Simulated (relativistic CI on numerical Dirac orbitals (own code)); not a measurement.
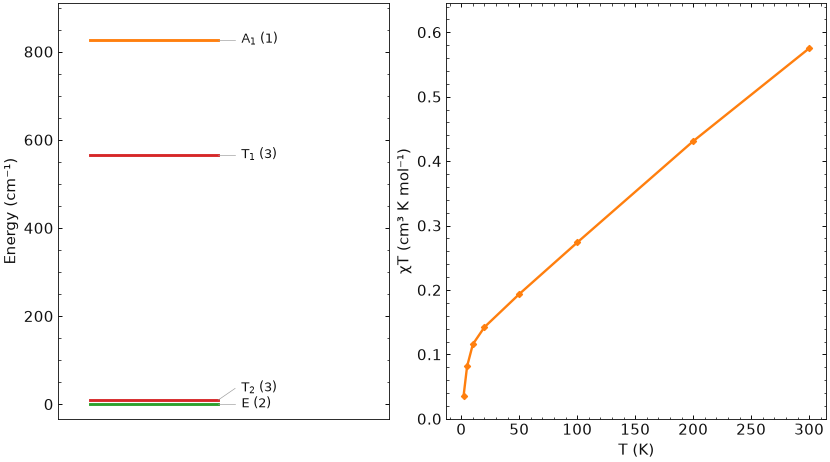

Mn⁵⁺ (3d²) in a field of Oh symmetry with 10Dq = 52,900 cm⁻¹. Labels give the double-group representation and, in brackets, the degeneracy; the lowest 4 of 20 levels are drawn. Computed by Dirac CI, KLI exchange-only orbitals, Breit term, model QED, valence Slater integrals scaled by 0.8. One open-shell configuration in a parametric field without covalency; powder susceptibility by Van Vleck's formula.

> What does the figure show?

The free ion's lowest level is ³F₂. The ground level is E, a doublet, with total spin S = 1.00 (from expectation values). The next level lies at 9.5 cm⁻¹ (T₂). The field lowers the ground state by 39,000 cm⁻¹ against the free ion. χT is 0.0359 cm³ K mol⁻¹ at 2 K, 0.194 at 50 K and 0.575 at 300 K, an effective moment of 2.14 μB at room temperature.
